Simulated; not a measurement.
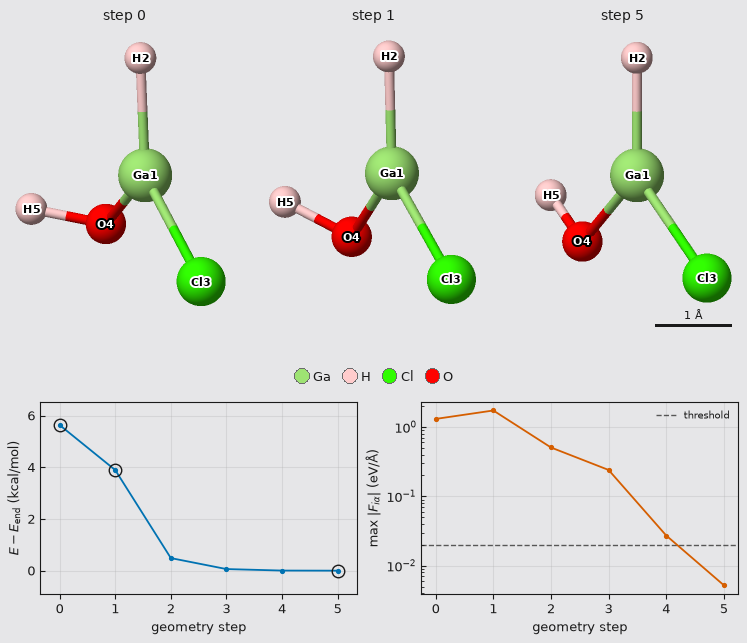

Frames of a relaxation of GaH₂OCl, marked on the history of the run. Style: ball-and-stick. Shown from a free direction.

The run prepares the start of a later molecular dynamics calculation, from a guessed geometry.

Level of theory: RKS PBE-D4/def2-SVP. Set-up: no spin polarisation; force threshold 0.02 eV/Å; at most 40 steps.

Describe the path.

The energy falls by 5.63 kcal/mol in 5 geometry steps. The largest force component goes from 1.3 to 0.0052 eV/Å. The largest move after the best rigid fit is that of O4, 0.45 Å. By element the largest moves are O 0.45 Å, H 0.41 Å, Cl 0.16 Å, Ga 0.11 Å. Some distances before and after: Ga1–Cl3 2.240 → 2.154 Å, O4–H5 1.010 → 0.976 Å, Ga1–H2 1.570 → 1.563 Å, Ga1–O4 1.790 → 1.795 Å. Among the angles between lasting bonds that change: Cl3–Ga1–O4 120.0° → 111.7°, H2–Ga1–O4 120.0° → 126.5°, Ga1–O4–H5 109.5° → 111.9°. Among other motions, groups turn about Ga1–O4 by about 65°. The run took 6.3 s on 1 thread of Intel(R) Xeon(R) 6975P-C (Granite Rapids) (shared host), peak memory 0.16 GiB. From step 0 to 1: O4 moves most (0.20 Å), energy −1.74 kcal/mol. From step 1 to 5: O4 moves most (0.30 Å), energy −3.89 kcal/mol.

| step | E − E(0), kcal/mol | largest force component, eV/Å |
| --- | --- | --- |
| 0 | 0.00 | 1.3080 |
| 1 | -1.74 | 1.7311 |
| 2 | -5.15 | 0.5066 |
| 3 | -5.57 | 0.2402 |
| 4 | -5.63 | 0.0272 |
| 5 | -5.63 | 0.0052 |
